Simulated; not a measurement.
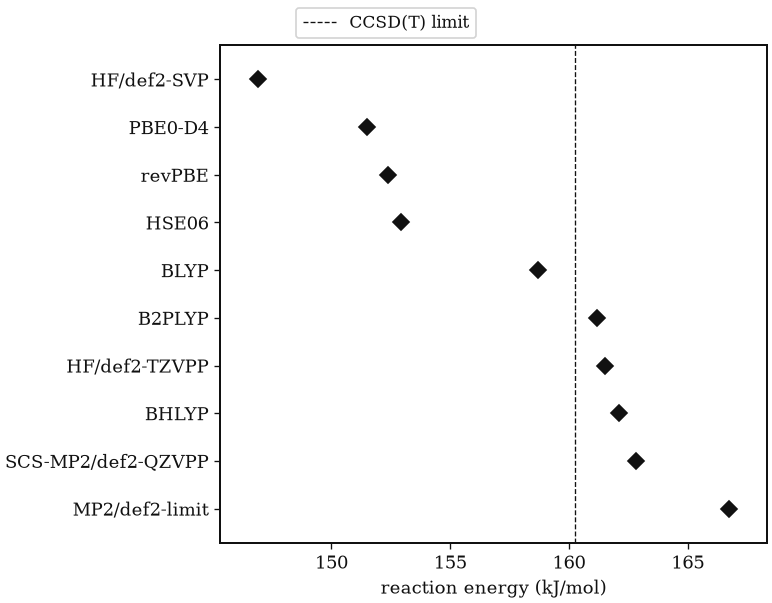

Electronic reaction energy of C₂H₉AlN₂ (C[N](C)[AlH][NH2]) + C₃H₉N (CC(C)N) → C₂H₈AlN (C[N](C)[AlH2]) + C₃H₁₀N₂ (CC(N)CN) (SMILES in brackets) at several levels (functionals in def2-TZVPP unless a basis is named), isolated molecules at PBE0-D4 triple-zeta geometries, minima by their frequencies, no zero-point or thermal terms. The line is frozen-core CCSD(T) at the basis limit (MP2 extrapolated from triple and quadruple zeta, plus CCSD(T) less MP2 in a smaller set). B2PLYP holds a correlation term that converges slowly with the basis, so part of the distance to the limit is basis error. No dispersion term is added to revPBE, HSE06, BLYP, B2PLYP and BHLYP. The distance of HF/def2-SVP and SCS-MP2/def2-QZVPP to the limit includes basis error. The limit lies 4.8 kJ/mol from CCSD(T)/def2-TZVPP, so the line itself is uncertain by a part of that.

> Which level comes closest to the line (CCSD(T) limit), and which misses most?

Closest B2PLYP (161.2 kJ/mol), against 160.3 kJ/mol; farthest HF/def2-SVP (146.9 kJ/mol).

> What range do the values span, the line included?

From 146.9 kJ/mol (HF/def2-SVP) to 166.7 kJ/mol (MP2/def2-limit).

Known limits of this run: one conformer of each flexible molecule.
